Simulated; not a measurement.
# Into the barrier: Ti/MgO/Al

The density of states of Ti/MgO/Al, layer by layer along the current (PBE). Dotted lines bound the barrier, the dashed one is the Fermi level; the scale's end colour stands for higher values too. The parts are Ti hcp (0001), MgO rock salt (111) and Al fcc (111). To fit on one net, parts of the stack are strained in the plane by up to 2.6 %. The stack stands between vacuum, so its outermost layers are free surfaces.

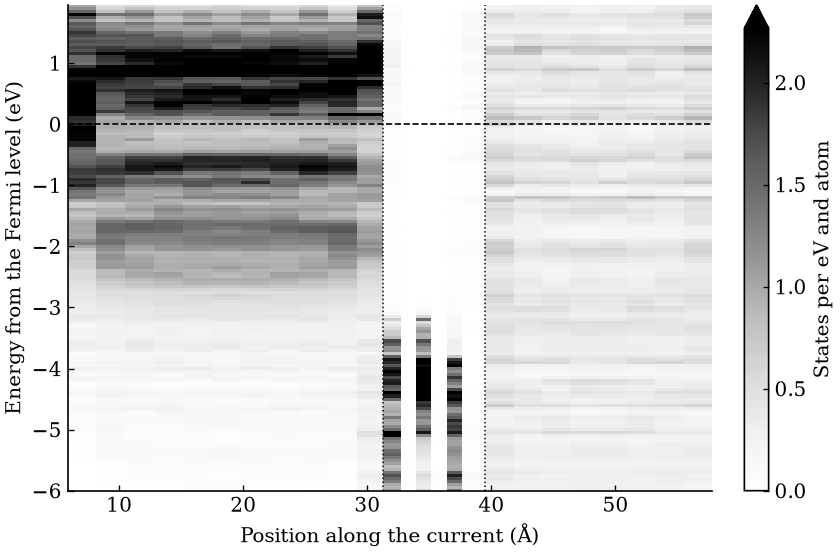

Within 0.15 eV of the Fermi level the layers inside the left electrode have about 0.93 states per eV and atom and those inside the right one 0.27 to 0.39; the barrier's first layer has 0.066 (O), its last one 0.053 (Mg), and those between them about 0.0022 (Mg) and 0.0036 to 0.022 (O). States of a metal reach a little way into an insulator beside it; here few of them are left in the middle. Only some of the empty bands were computed, so the map stops below the last of them and may lack states near its top.

Measured cost: 72 s on 4 threads of Intel Xeon Platinum 8488C (Sapphire Rapids), shared host (SCF, transmission and DOS, PBE, Mg3Ti11Al8O3, 25 atoms, k-mesh 12×12×1, cutoff 420 eV).
